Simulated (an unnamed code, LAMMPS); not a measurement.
# Amorphous TiO2 at 3.34 g/cm^3 (84 atoms): geometry optimisation, part 4 of 4

Aim: bring amorphous TiO2 at 3.34 g/cm^3 (84 atoms) to a nearby minimum of the energy and see what moves.

unnamed code; Kohn-Sham DFT, PBE, PAW (set soft_2), plane waves.

The cell: 28 Ti and 56 O. The quench rate of 50 K/ps is orders of magnitude faster than experiment. The network of bonds at the start is that of the classical potential that made the cell. Only the Γ point is sampled in the main run, in a cell whose shortest periodic width is 10 Å.

So far. Step 4 (Relaxation): The relaxation changed the energy by -41.4 meV/atom, and atoms moved by 0.28 Å r.m.s., 0.78 Å at most. Step 7 (K-mesh 2×2×2): Forces differ from those of the single point at the relaxed geometry by 12 meV/Å r.m.s.; the energy by +0.15 meV/atom and the gap by -0.042 eV. It took 4 min and 12 cycles; the reference's time can't be set against it, since the two runs asked for unlike analyses.

## (8) Functional HSE06

HSE06 mixes in a quarter of exact exchange at short range, which counters self-interaction, at a higher cost.

This step: Kohn-Sham DFT, HSE06, PAW (set soft_2), plane waves (unnamed code).

File input.yaml:

```yaml
crystal:
  lattice:
    - [10.3626, 0.0, 0.0]
    - [0.0, 10.3626, 0.0]
    - [0.0, 0.0, 10.3626]
  atoms:
    [... the 84 atom lines of step 6 ...]
kpoints:
  mp_grid: { grid: [1, 1, 1] }
hamiltonian:
  xc: hse06
scf:
  occupations: { method: fermi_dirac, width: 0.025 }
output:
  forces: true
  stress: true
  populations: true
  dos:
    method: { smearing: { sigma: 0.08 } }
    de: 0.05
    projected: { site_lists: { O: [O], Ti: [Ti] } }
  eigenvalues: true
```

Command:

```
> dft run input.yaml --threads 4 --pin off --max-ram 8192MiB --backend cpu --events-out ev --progress --plain --runs-dir out
```

Numbers of over 12 decimals in the logs are rounded to 6 here.

What it wrote:

```text
Warning: output.stress: scf.convergence.dr2_threshold = 1e-7 eV (the SCF's general default) is looser than the 1.6e-9 eV advised for a printed stress (1e-10 eV for each atom of the cell: 84, of which 16 are counted). What an SCF threshold leaves in a stress goes as its square root, and in the free energy as the threshold itself, and one threshold admits the most on a small cell: [...]
Warning: output.stress: scf.exx.energy_threshold = 1e-6 eV is looser than the 1.6e-7 eV advised for a stress under a hybrid functional (1e-8 eV for each atom of the cell: 84, of which 16 are counted). Every SCF of the exchange loop can meet its threshold on dr2 while the loop round them stops early: [...]
exact exchange: scf.exx.singularity resolves to wigner_seitz, which cuts the screened interaction at the faces of the exchange supercell's Wigner-Seitz cell, so that each pair interacts once, at the shortest of its separations (the periodic images that this leaves out come, [...]
[...]
Crystal: 84 atoms, lattice volume = 1112.772 Å³
Basis set: ecut = 420 eV, 21823 PW (Γ), exchange–correlation on 144×144×144 points (8 copies of the dense FFT grid, shifted against one another)
Bands: 420, of which v1, the nominal top of the filled ones, is band 336 counted from 1 (335 counted from 0)
Symmetry: 1 space group operations
[...]
k-points: 1
[...]
SCF iter   1: F=—  HF=-101875.500637 eV  |F-HF|=—  |Δ(HF+E_count)|=         —  Δρ=4.39e-3  dr2=2.24e-1  ethr=1.77e-3  ⟨swp⟩=6.0  Hψ=1738  notcnv=0
[...]
SCF iter   5: F=-101875.502411 eV  HF=-101875.502568 eV  |F-HF|=1.57e-4  |Δ(HF+E_count)|=   2.88e-3  Δρ=2.93e-4  dr2=6.80e-4  ethr=1.07e-7  ⟨swp⟩=4.0  Hψ=1978  notcnv=0
SCF 1 stopped early in 5 iterations: F = -101875.502411 eV  dr2 = 6.80e-4
[...]
Exchange kernel: α = 0.2500, screened, ω = 0.2079 Å⁻¹, Wigner–Seitz truncation, v(0) = 922.5919 eV·Å³, q-mesh 1×1×1, nearest image of the exchange supercell L = 10.36 Å, pair-density grid 50×50×50, without the augmentation charges, whose exchange is taken in its separable form (sized by the pseudopotential files, [...]
Frozen-core exchange: fock
SCF iter   1: F=—  HF=-101854.818454 eV  |F-HF|=—  |Δ(HF+E_count)|=         —  Δρ=3.10e-2  dr2=1.53e1  ethr=1.01e-6  ⟨swp⟩=8.0  Hψ=2373  notcnv=0
[...]
SCF iter   7: F=—  HF=-101851.460161 eV  |F-HF|=—  |Δ(HF+E_count)|=   1.22e-3  Δρ=2.97e-4  dr2=8.36e-4  ethr=6.90e-7  ⟨swp⟩=2.0  Hψ=756  notcnv=0
SCF iter   8: F=-101851.460029 eV  HF=-101851.460071 eV  |F-HF|=4.19e-5  |Δ(HF+E_count)|=   9.02e-5  Δρ=6.59e-5  dr2=1.54e-4  ethr=1.09e-7  ⟨swp⟩=4.0  Hψ=938  notcnv=0
SCF 2 stopped early in 8 iterations: F = -101851.460029 eV  dr2 = 1.54e-4
  Residual-converged pass: ⟨swp⟩=4.0  Hψ=1287  notcnv=0  max |occ|·‖R‖ = 5.5e-6 eV (tolerance 6.7e-6 eV)  dr2=1.56e-4  dr2_onsite=4.42e-6  max |Δocc| = 0.0e0
hybrid outer 1: dexx = +7.187e-1 eV, tail = 1.42e-3 eV
[...]
Frozen-core exchange: fock
SCF iter   1: F=—  HF=-101851.450367 eV  |F-HF|=—  |Δ(HF+E_count)|=         —  Δρ=2.66e-4  dr2=9.31e-4  ethr=1.06e-6  ⟨swp⟩=10.0  Hψ=1348  notcnv=0
[...]
SCF iter   9: F=—  HF=-101851.450214 eV  |F-HF|=—  |Δ(HF+E_count)|=   2.52e-7  Δρ=2.41e-6  dr2=5.86e-8  ethr=5.28e-12 (applied; sched 3.60e-12)  ⟨swp⟩=10.0  Hψ=1468  notcnv=0
SCF iter  10: F=-101851.450214 eV  HF=-101851.450214 eV  |F-HF|=3.19e-9  |Δ(HF+E_count)|=   1.34e-8  Δρ=5.86e-7  dr2=7.19e-9  ethr=1.13e-11 (applied; sched 3.60e-12)  ⟨swp⟩=3.0  Hψ=898  notcnv=0
SCF 3 converged in 10 iterations: F = -101851.450214 eV  dr2 = 7.19e-9
[...]
hybrid outer 2: dexx = +9.108e-5 eV, tail = 3.04e-7 eV, Δε = 1.09e-2 eV (about 1.70e-4 eV left of the loop's levels), ΔF = 2.81e-2 eV/Å (tail 1.93e-3)
[...]
Frozen-core exchange: fock
SCF iter   1: F=—  HF=-101851.450218 eV  |F-HF|=—  |Δ(HF+E_count)|=         —  Δρ=2.77e-6  dr2=1.04e-7  ethr=2.26e-10  ⟨swp⟩=14.0  Hψ=1688  notcnv=0
[...]
SCF iter   2: F=-101851.450218 eV  HF=-101851.450218 eV  |F-HF|=3.58e-9  |Δ(HF+E_count)|=   2.70e-8  Δρ=7.25e-7  dr2=1.10e-8  ethr=1.42e-11  ⟨swp⟩=3.0  Hψ=898  notcnv=0
SCF 4 converged in 2 iterations: F = -101851.450218 eV  dr2 = 1.10e-8
[...]
hybrid SCF converged: 3 outer / 20 inner (+5 warm-up), last move |dexx| = 3.03e-8 eV, tail = 2.32e-8 eV
Stability not checked: this state was not tested for a lower state beside it, because the functional holds exact exchange (a hybrid, or Hartree-Fock), whose exchange loop this test does not read (fock_operator; see scf.lower_state_search)
Free energy (F): -101851.450218 eV
Frozen-core exchange: fock
[...]
Internal energy: -101851.450218 eV  (E = F + TS)
E sigma→0 (E₀):  -101851.450218 eV
Fermi energy:    6.410151 eV
[...]
Σ components = -101851.450218   (vs F -101851.450218, Δ=0.00e0)
--- Forces (eV/Å), atoms counted from 1 ---
  atom   1  Ti     0.02534556     0.01187019    -0.19538763
  atom   2  Ti    -0.11231073    -0.03321560    -0.36147979
  atom   3  Ti    -0.13110391     0.30744012     0.03803998
  atom   4  Ti     0.29767273     0.10233334     0.07274356
[...]
atom  84  O      0.07578346     0.00770808     0.04157363
  max |Σ_I F_I| component: 1.60e-4 eV/Å
--- Stress (GPa, compression-positive) ---
       -2.785289       0.242260      -0.381301
        0.242260      -3.365746      -0.153177
       -0.381301      -0.153177      -4.590376
  P = ⅓ Tr σ = -3.5805 GPa (-35.805 kbar)
--- Band table (eV) ---
[...]
--- Löwdin populations: 84 sites ---
  site symbol       q [e]
     0     Ti     10.4779
     1     Ti     10.4665
     2     Ti     10.4814
[...]
83      O      6.6797
  spilling = 0.004074 (of n_electrons = 672.000000)
```

It took 8.2 min on 4 threads of Arm Neoverse V1, shared host; peak memory 3.8 GiB.

The program notes that the exchange threshold is loose for the stress and the SCF threshold is loose for the stress.

Geometry and reference: those of the single point at the relaxed geometry.

Forces differ from those of the single point at the relaxed geometry by 195 meV/Å r.m.s.; the pressure by -5.8 GPa and the gap by +1.5 eV. It took 8.2 min and 25 cycles; the reference's time can't be set against it, since the two runs asked for unlike analyses.

Numbers from this run:

* free energy: -101851.4502 eV
* free energy per atom: -1212.5173 eV/atom
* SCF cycles: 25
* pressure: -3.58 GPa
* r.m.s. force component: 0.1963 eV/Å
* longest force: 0.7045 eV/Å
* Fermi energy: 6.41 eV
* gap (highest filled to lowest empty level): 4.386 eV
* spilling of the projection: 0.004074

Length of the force by element and coordination:

```tsv
element	coordination	atoms	mean length of the force (eV/Å)	spread	least	most
O	all	56	0.313	0.163	0.0235	0.705
O	2	33	0.367	0.167	0.0238	0.705
O	3	22	0.229	0.120	0.0235	0.527
O	4	1	0.353	0	0.353	0.353
Ti	all	28	0.302	0.0797	0.146	0.470
Ti	4	8	0.290	0.0424	0.192	0.336
Ti	5	16	0.306	0.0931	0.146	0.470
Ti	6	4	0.310	0.0765	0.187	0.384
```

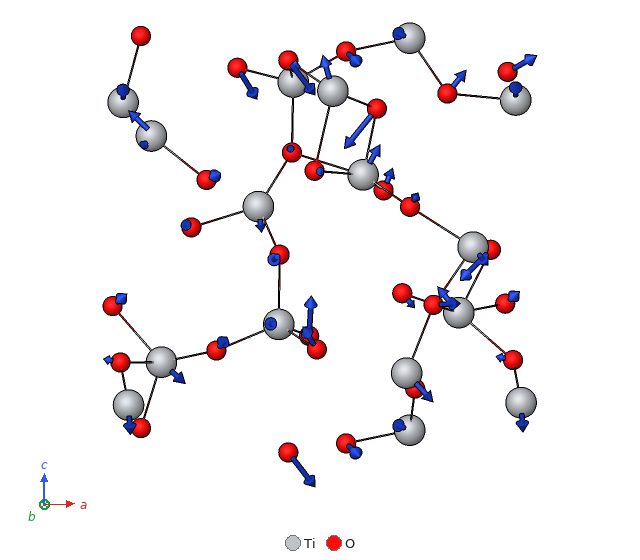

Forces as arrows; the longest in the cell is 0.705 eV/Å. Drawn is a slice 4 Å thick, seen along the normal of the ac plane. Bonds to atoms that aren't drawn are left out.

Löwdin charges by element and coordination (they lack the spilled electrons, 0.033 e an atom on average):

```tsv
element	coordination	atoms	mean charge (e)	spread	least	most
O	all	56	-0.703	0.0471	-0.802	-0.627
O	2	33	-0.67	0.023	-0.724	-0.627
O	3	22	-0.749	0.0261	-0.793	-0.703
O	4	1	-0.802	0	-0.802	-0.802
Ti	all	28	1.50	0.0189	1.47	1.55
Ti	4	8	1.50	0.0149	1.48	1.52
Ti	5	16	1.51	0.0215	1.47	1.55
Ti	6	4	1.50	0.0136	1.49	1.52
```

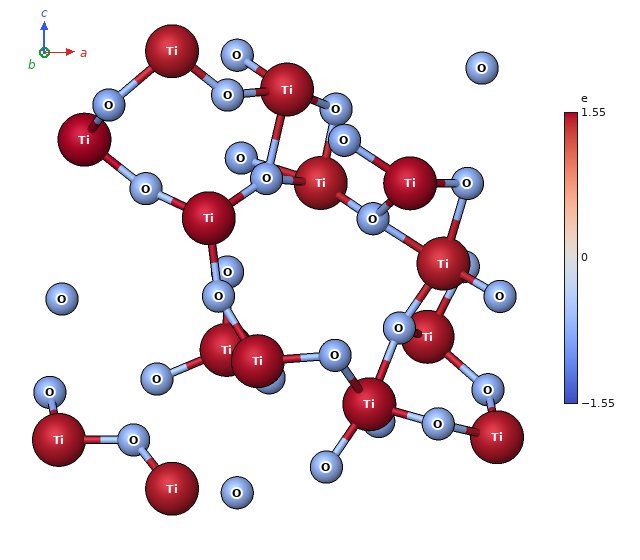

Atoms coloured by Löwdin charge. Drawn is a slice 5 Å thick, seen along the normal of the ac plane. Bonds to atoms that aren't drawn are left out.

States in the cell by windows of 1 eV, zero at the Fermi level; the larger projections on atomic orbitals stand beside the total:

```tsv
from (eV)	to (eV)	total	O p	Ti d
-18	-8	0.0	0.0	0.0
-8	-7	0.2	0.1	0.0
-7	-6	50.0	35.5	11.6
-6	-5	94.9	69.9	21.3
-5	-4	64.0	51.8	9.9
-4	-3	72.3	63.2	7.0
-3	-2	54.6	50.7	2.9
-2	2	0.0	0.0	0.0
2	3	40.3	2.6	36.3
3	4	71.2	8.3	58.9
```

Between -26 and -18 eV lie 112 more states.

The stored curve holds about 448 of the 672 electrons; the rest, give or take the few that broadening carries across the Fermi level, lie in deeper levels below its range.

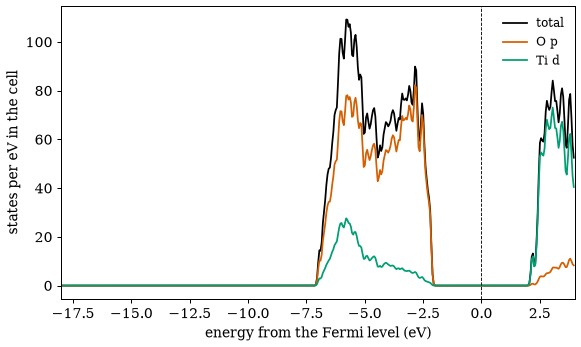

Total and projected density of states, with the broadening of the input.

The levels nearest the highest filled one (over half full), pooled over k-points and spins:

```tsv
level less the highest filled one (eV)	occupation
-0.223	2
-0.186	2
-0.127	2
-0.102	2
-0.0091	2
0	2
4.39	0
4.57	0
4.67	0
4.69	0
4.70	0
4.75	0
```

## (9) Functional r2SCAN (500 eV)

The meta-GGA r2SCAN uses the kinetic energy density as well as the density and its gradient. Besides, the cutoff goes from 420 to 500 eV.

This step: Kohn-Sham DFT, r2SCAN, PAW (set soft_2), plane waves (unnamed code).

Changes to input.yaml since step 8:

```diff
@@ -10,3 +10,3 @@
 hamiltonian:
-  xc: hse06
+  xc: r2scan
 scf:
```

What it wrote:

```text
[...]
Crystal: 84 atoms, lattice volume = 1112.772 Å³
Basis set: ecut = 500 eV, 28257 PW (Γ), exchange–correlation on 320×320×320 points (64 copies of the dense FFT grid, shifted against one another)
Bands: 420, of which v1, the nominal top of the filled ones, is band 336 counted from 1 (335 counted from 0)
Symmetry: 1 space group operations
[...]
k-points: 1
[...]
SCF iter   1: F=—  HF=-102083.909700 eV  |F-HF|=—  |Δ(HF+E_count)|=         —  Δρ=2.42e-2  dr2=7.74e0  dr2_τ=5.40e0  ethr=1.77e-3  ⟨swp⟩=4.0  Hψ=1540  notcnv=0  defer=38
[...]
SCF iter  11: F=—  HF=-102084.002570 eV  |F-HF|=—  |Δ(HF+E_count)|=   2.24e-7  Δρ=4.00e-6  dr2=2.26e-7  dr2_τ=2.02e-8  ethr=1.60e-10  ⟨swp⟩=2.0  Hψ=519  notcnv=0  defer=79
SCF iter  12: F=-102084.002570 eV  HF=-102084.002570 eV  |F-HF|=1.15e-8  |Δ(HF+E_count)|=   6.95e-8  Δρ=2.37e-6  dr2=7.54e-8  dr2_τ=6.71e-9  ethr=1.49e-11  ⟨swp⟩=10.0  Hψ=1787  notcnv=0
SCF 1 converged in 12 iterations: F = -102084.002570 eV  dr2 = 7.54e-8
[...]
SCF converged after 12 iterations
Free energy (F): -102084.002570 eV
[...]
Internal energy: -102084.002570 eV  (E = F + TS)
E sigma→0 (E₀):  -102084.002570 eV
Fermi energy:    6.459710 eV
[...]
Σ components = -102084.002570   (vs F -102084.002570, Δ=0.00e0)
--- Forces (eV/Å), atoms counted from 1 ---
  atom   1  Ti     0.00922200     0.01600289    -0.04238965
  atom   2  Ti    -0.04492552     0.00204024    -0.09486289
  atom   3  Ti    -0.05087727     0.07880652    -0.00845029
  atom   4  Ti     0.06211064     0.01358753     0.01869434
[...]
atom  84  O      0.03735667     0.02045004     0.01150623
  max |Σ_I F_I| component: 1.80e-4 eV/Å
--- Stress (GPa, compression-positive) ---
       -0.800554       0.197324      -0.442668
        0.197325      -1.393326      -0.116048
       -0.442667      -0.116047      -2.708401
  P = ⅓ Tr σ = -1.6341 GPa (-16.341 kbar)
--- Band table (eV) ---
[...]
--- Löwdin populations: 84 sites ---
  site symbol       q [e]
     0     Ti     10.5705
     1     Ti     10.5579
     2     Ti     10.5728
[...]
83      O      6.6391
  spilling = 0.003572 (of n_electrons = 672.000000)
```

Run time: 58 s. Hardware: 4 threads; peak memory 3.3 GiB; 3.8 min of CPU time.

Geometry and reference: those of the single point at the relaxed geometry.

Forces differ from those of the single point at the relaxed geometry by 67 meV/Å r.m.s.; the pressure by -3.8 GPa and the gap by +0.36 eV. It took 58 s and 12 cycles; the reference's time can't be set against it, since the two runs asked for unlike analyses.

## (10) Functional PBEsol

PBEsol restores the gradient expansion of exchange for slowly varying densities and usually gives shorter bonds in solids than PBE.

This step: Kohn-Sham DFT, PBEsol, PAW (set soft_2), plane waves (unnamed code).

Changes to input.yaml since step 9:

```diff
@@ -10,3 +10,3 @@
 hamiltonian:
-  xc: r2scan
+  xc: pbesol
 scf:
```

What it wrote:

```text
[...]
Crystal: 84 atoms, lattice volume = 1112.772 Å³
Basis set: ecut = 420 eV, 21823 PW (Γ), exchange–correlation on 144×144×144 points (8 copies of the dense FFT grid, shifted against one another)
Bands: 420, of which v1, the nominal top of the filled ones, is band 336 counted from 1 (335 counted from 0)
Symmetry: 1 space group operations
[...]
k-points: 1
[...]
SCF iter   1: F=—  HF=-100783.864463 eV  |F-HF|=—  |Δ(HF+E_count)|=         —  Δρ=1.58e-2  dr2=2.51e0  ethr=1.77e-3  ⟨swp⟩=4.0  Hψ=1540  notcnv=0  defer=38
[...]
SCF iter  12: F=—  HF=-100783.363687 eV  |F-HF|=—  |Δ(HF+E_count)|=   4.36e-7  Δρ=2.80e-6  dr2=1.49e-7  ethr=2.76e-10  ⟨swp⟩=2.0  Hψ=515  notcnv=0  defer=79
SCF iter  13: F=-100783.363687 eV  HF=-100783.363687 eV  |F-HF|=5.79e-9  |Δ(HF+E_count)|=   1.94e-7  Δρ=2.38e-6  dr2=7.51e-8  ethr=1.49e-11  ⟨swp⟩=11.0  Hψ=1869  notcnv=0
SCF 1 converged in 13 iterations: F = -100783.363687 eV  dr2 = 7.51e-8
[...]
SCF converged after 13 iterations
Free energy (F): -100783.363687 eV
[...]
Internal energy: -100783.363687 eV  (E = F + TS)
E sigma→0 (E₀):  -100783.363687 eV
Fermi energy:    6.523844 eV
[...]
Σ components = -100783.363687   (vs F -100783.363687, Δ=0.00e0)
--- Forces (eV/Å), atoms counted from 1 ---
  atom   1  Ti     0.07277100     0.04784982    -0.07392283
  atom   2  Ti    -0.03285507    -0.00855177    -0.05247789
  atom   3  Ti    -0.03220332     0.11169233     0.02211965
  atom   4  Ti     0.02645483     0.03039106    -0.01663631
[...]
atom  84  O      0.01373303     0.00807832     0.00298074
  max |Σ_I F_I| component: 1.01e-4 eV/Å
--- Stress (GPa, compression-positive) ---
       -1.728178       0.139020      -0.345264
        0.139020      -2.453671      -0.106846
       -0.345264      -0.106846      -3.542762
  P = ⅓ Tr σ = -2.5749 GPa (-25.749 kbar)
--- Band table (eV) ---
[...]
--- Löwdin populations: 84 sites ---
  site symbol       q [e]
     0     Ti     10.6829
     1     Ti     10.6700
     2     Ti     10.6826
[...]
83      O      6.5820
  spilling = 0.003595 (of n_electrons = 672.000000)
```

The job ended after 26 s (4 threads; peak memory 1.6 GiB).

Geometry and reference: those of the single point at the relaxed geometry.

Forces differ from those of the single point at the relaxed geometry by 82 meV/Å r.m.s.; the pressure by -4.8 GPa and the gap by -0.028 eV.

## (11) What each setting buys

Differences are against the single point at the relaxed geometry (Kohn-Sham DFT, PBE, PAW (set soft_2), plane waves), whose r.m.s. force component is 0.00863 eV/Å. Energies are set beside the reference only for runs with its functional, potentials and electron count. Times are for 4 threads of Arm Neoverse V1, shared host. The reference's time includes grids, which some other runs skip.

```tsv
run	Δ force, r.m.s. (meV/Å)	Δ energy (meV/atom)	Δ pressure (GPa)	Δ gap (eV)	cycles	time	host memory (GiB)
reference	-	-	-	-	12	25 s	1.5
k-mesh 2×2×2	12.3	0.152	9.0e-4	-0.0416	12	4 min	5.9
functional HSE06	195	-	-5.79	1.54	25	8.2 min	3.8
functional r2SCAN (500 eV)	67.3	-	-3.84	0.356	12	58 s	3.3
functional PBEsol	82.0	-	-4.78	-0.0277	13	26 s	1.6
```

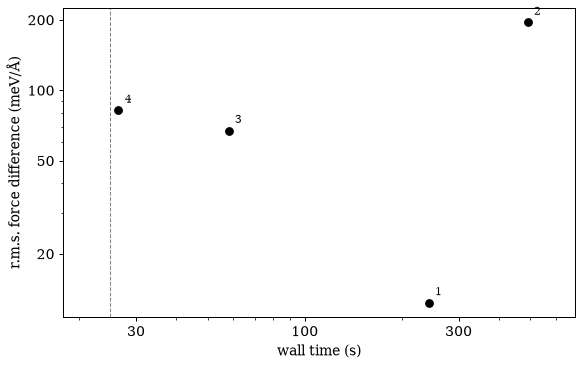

Force difference from the reference against wall time; the dashed line marks the reference's time. Points: 1 k-mesh 2×2×2; 2 functional HSE06; 3 functional r2SCAN (500 eV); 4 functional PBEsol.

## (12) Outcome

```json
{
  "energy change in the relaxation": "-41.36 meV/atom",
  "r.m.s. displacement": "0.281 Å",
  "largest displacement": "0.783 Å",
  "free energy per atom": "-1212.8017 eV/atom",
  "pressure": "2.209 GPa",
  "r.m.s. force component": "0.00863 eV/Å",
  "gap (highest filled to lowest empty level)": "2.847 eV",
  "wall time of the 7 DFT runs": "18 min"
}
```

Relaxation lowers the energy by 41.4 meV/atom and moves atoms by 0.28 Å r.m.s.; the r.m.s. force component goes from 0.66 to 0.0086 eV/Å. By the final cutoffs 1 of 128 bonded pairs parted and 9 joined. First to last step the energy falls by 3.475 eV; the largest move, 0.78 Å, is that of O56. The O-Ti bonds go from 1.866 Å (spread 0.128) to 1.921 Å (spread 0.162), and their number from 128 to 136. With the cutoffs above, 59 % of O atoms have 2 and 57 % of Ti atoms have 5 bonded neighbours. Between filled and empty levels lie 2.85 eV (at Γ alone); a semilocal functional tends to put such gaps too low. In a disordered cell it changes from sample to sample, and tail or defect levels can set it.

Among the changes of functional, dispersion, potentials or spin set against this reference, functional HSE06 moves the forces most, by 195 meV/Å r.m.s. The gap changes by +1.54 eV with HSE06.

**Limits.** The starting topology of bonds comes from the classical model; in DFT 1 of its 128 bonded pairs passed out of the cutoffs and 9 came within them. The pressure of 2.2 GPa says that the cell would expand at this level of theory.

[Logs are printed without paths, hosts, clocks, repeated set-up lines and the standing remarks that a program may print on its own settings, such as how far it seeks lower states.]

[Hosts, paths, dates, database ids (printed as entryN), source tags and the programs' standing remarks are cut or masked in the printed files.]
